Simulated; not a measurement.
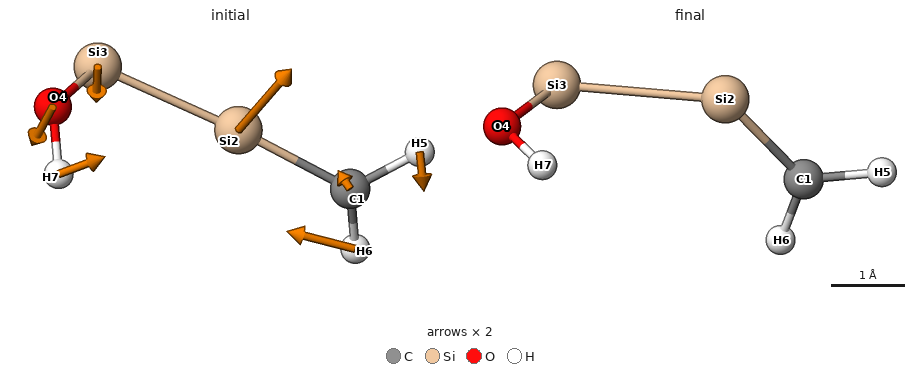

The structure of CH3OSi2 (charge −1) before (left) and after (right) a relaxation, at one scale. The orange arrows give the displacements, 2 times their true length.

Style: ball-and-stick. Shown at a tilt.

The run prepares the start of a later molecular dynamics calculation, from a guessed geometry.

All numbers below come from RKS PBE0/6-31G. Settings: no spin polarisation; force threshold 0.02 eV/Å; at most 40 steps.

Summarise the run.

Answer. After 15 accepted moves (18 points after the start) the energy has fallen by 36.5 kJ/mol. Largest force component: 2.4 eV/Å at the start, 0.017 eV/Å at the end. The line search rejected the trial steps at points 5, 9, 17 of the run, counted from 0. Si2 moves most after the best rigid fit: 0.74 Å. By element the largest moves are Si 0.74 Å, H 0.50 Å, O 0.44 Å, C 0.17 Å. Near-neighbour distances that change, for instance: Si2–Si3 2.162 → 2.385 Å, O4–H7 0.953 → 0.974 Å, Si3–O4 1.786 → 1.795 Å, C1–Si2 1.785 → 1.780 Å. Bond angles that change, for instance: C1–Si2–Si3 175.2° → 124.1°, Si2–Si3–O4 107.9° → 103.4°, Si2–C1–H6 121.9° → 125.1°. Among other motions, groups turn about Si3–O4 by about 30°.

Limits of the set-up: the basis has no polarisation functions, which atoms past neon need; the basis has no diffuse functions, which an anion needs.

The PBE0/6-31G relaxation behind this (7 atoms in its input) needed 27 s (wall time) on one thread of Arm Neoverse V2, with a peak memory of 0.12 GiB. The command was `dft run input.yaml --threads 1 --pin off --max-ram 2048MiB --backend cpu --events-out ev --progress --plain --runs-dir out`. The host was shared with other jobs. The program was a development build.
